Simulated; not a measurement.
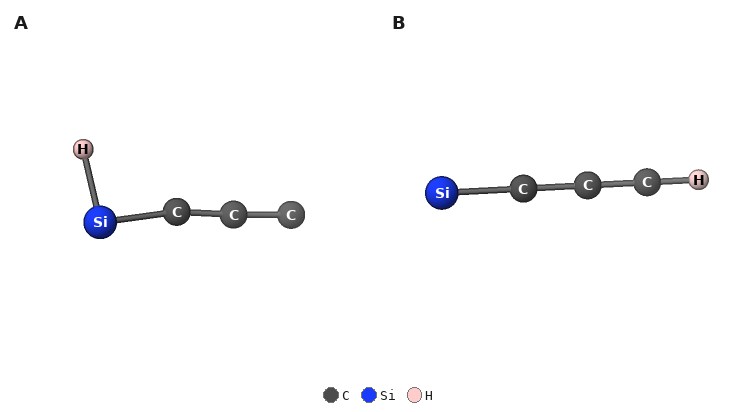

2 stationary structures of one formula. State: neutral, doublet. Geometries: PBE0-D4/def2-TZVP. Electronic energies: UHF-CCSD(T) (frozen core)/def2-TZVPP, without zero-point energy. No frequency run is at hand to confirm each as a minimum.

Which is lowest in energy, and by how much?

B is lowest (C∞v); A lies 45.2 kcal/mol above it.

Give E(B) − E(A) in kcal/mol at these levels too: r2SCAN-D4/def2-TZVPP; ωB97M-V/def2-TZVPP; B3LYP-D4/def2-TZVPP; PBE0-D4/def2-TZVPP; PBE-D4/def2-TZVPP; PBE0-D4/def2-TZVP; UHF-CCSD(T) (frozen core)/def2-TZVPP.

| level | E(B) − E(A) (kcal/mol) |
| --- | --- |
| r2SCAN-D4/def2-TZVPP | −45.3 |
| ωB97M-V/def2-TZVPP | −45.8 |
| B3LYP-D4/def2-TZVPP | −44.6 |
| PBE0-D4/def2-TZVPP | −47.3 |
| PBE-D4/def2-TZVPP | −44.6 |
| PBE0-D4/def2-TZVP | −47.1 |
| UHF-CCSD(T) (frozen core)/def2-TZVPP | −45.2 |

The determinant isn't a pure spin state (⟨S²⟩ up to 1.55).

Time and hardware: 14 timed runs behind this (inputs of 5 atoms) needed 3.8 s to 4 min of wall time each (median 30 s), on 2 threads of AMD EPYC 7R43. The hosts were shared, and the program was a development build.
